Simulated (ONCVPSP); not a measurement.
```json
{"Element": "gallium", "Generator": "ONCVPSP 4.0.1", "Type": "optimised norm-conserving Vanderbilt (ONCV)", "Functional": "PBEsol", "Relativity": "scalar-relativistic", "Frozen core": "[Ar]", "Valence charge": "13", "Reference configuration": "3d10 4s2 (charge +1)", "Partial waves": "4s: rc 2.05 bohr, ncon 4, nbas 8, qcut 3.8 1/bohr, 1 projector; p scattering state at 0.14 Ha: rc 1.60 bohr, ncon 4, nbas 8, qcut 5.6 1/bohr, 2 projectors, debl 1.1 Ha; 3d: rc 0.95 bohr, ncon 4, nbas 8, qcut 16.7 1/bohr, 2 projectors, debl 3 Ha", "Local potential": "polynomial inside 0.70 bohr (lpopt 5, dvloc0 4 Ha)", "Core correction": "Teter function, fcfact 4.5, rcfact 1.2"}
```

In the p channel the program set the typed energies aside and used 0.050, 1.150 Ha.

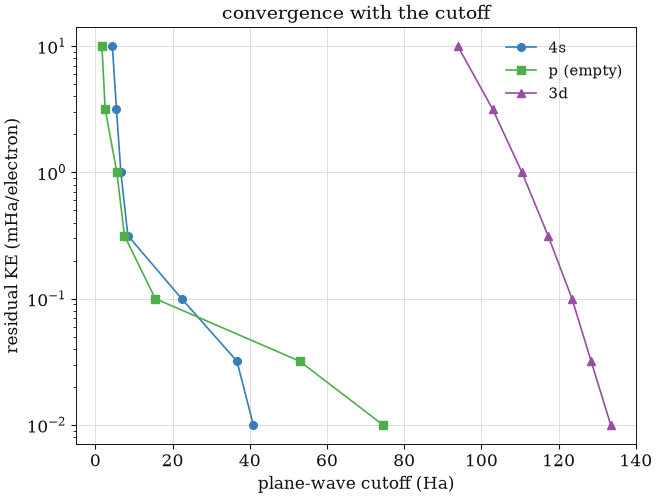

Residual kinetic energy of the pseudo-waves (the first of each channel, and further valence shells) beyond the plane-wave cutoff, as the generator prints it.

**At which cutoff does each wave reach 1 mHa per electron?**

3d: 110 Ha; 4s: 6.6 Ha; p (empty): 5.6 Ha.

**Which wave is the hardest at 1 mHa per electron, and which settings govern it?**

3d, with rc = 0.95 bohr and qcut = 16.7 1/bohr. The optimisation minimises, but can't always remove, the kinetic energy above qcut²/2 = 139.4 Ha, and a larger rc would as a rule soften the wave at some cost in transferability.

**Which cutoffs does the potential need for its occupied states?**

110 Ha for 1 mHa and 123 Ha for 0.1 mHa per electron. The first is set by 3d.

The potential isn't sound: its ghost test gives GHOST(-) flagged for s at -252.1 eV, p at -73.6 eV; GHOST(+) flagged for p at 102.2 eV.

Time and hardware: the ONCVPSP run behind this took 4.8 s on one thread (processor not recorded).
